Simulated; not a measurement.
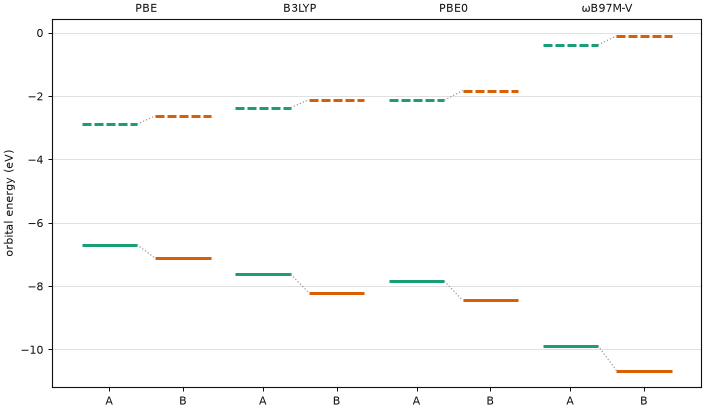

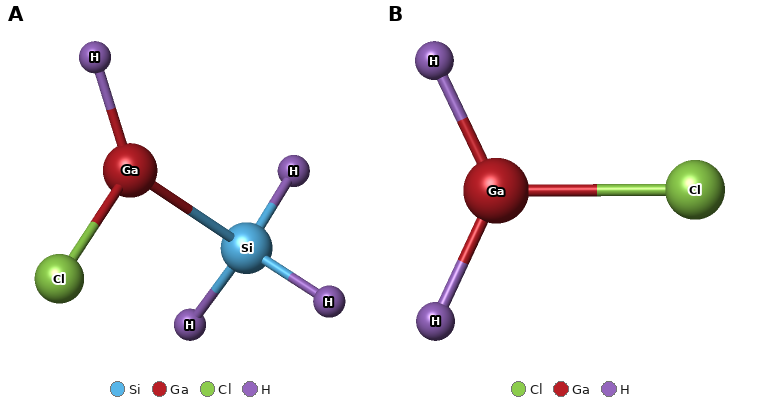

One change: A, GaSiH₄Cl (SMILES [SiH3][GaH][Cl]), becomes B, GaH₂Cl (SMILES [Cl][GaH2]). SiH₃ on Ga is replaced by H. HOMO (solid) and LUMO (dashed) computed in def2-TZVPP at PBE0-D4/def2-TZVP geometries, both minima by their frequencies, gas phase.

What does the change do to HOMO and LUMO?

Answer. PBE: the HOMO falls by 0.44 eV, the LUMO rises by 0.27 eV, and the separation goes from 3.80 to 4.50 eV. B3LYP: the HOMO falls by 0.59 eV, the LUMO rises by 0.25 eV, and the separation goes from 5.26 to 6.10 eV. PBE0: the HOMO falls by 0.61 eV, the LUMO rises by 0.30 eV, and the separation goes from 5.71 to 6.62 eV. ωB97M-V: the HOMO falls by 0.79 eV, the LUMO rises by 0.28 eV, and the separation goes from 9.49 to 10.56 eV.

Do the functionals agree on the effect?

Answer. They agree on the direction for both levels; the HOMO shift lies between −0.79 and −0.44 eV and the LUMO shift between 0.25 and 0.30 eV, while the separations themselves differ by up to 6.1 eV between functionals.
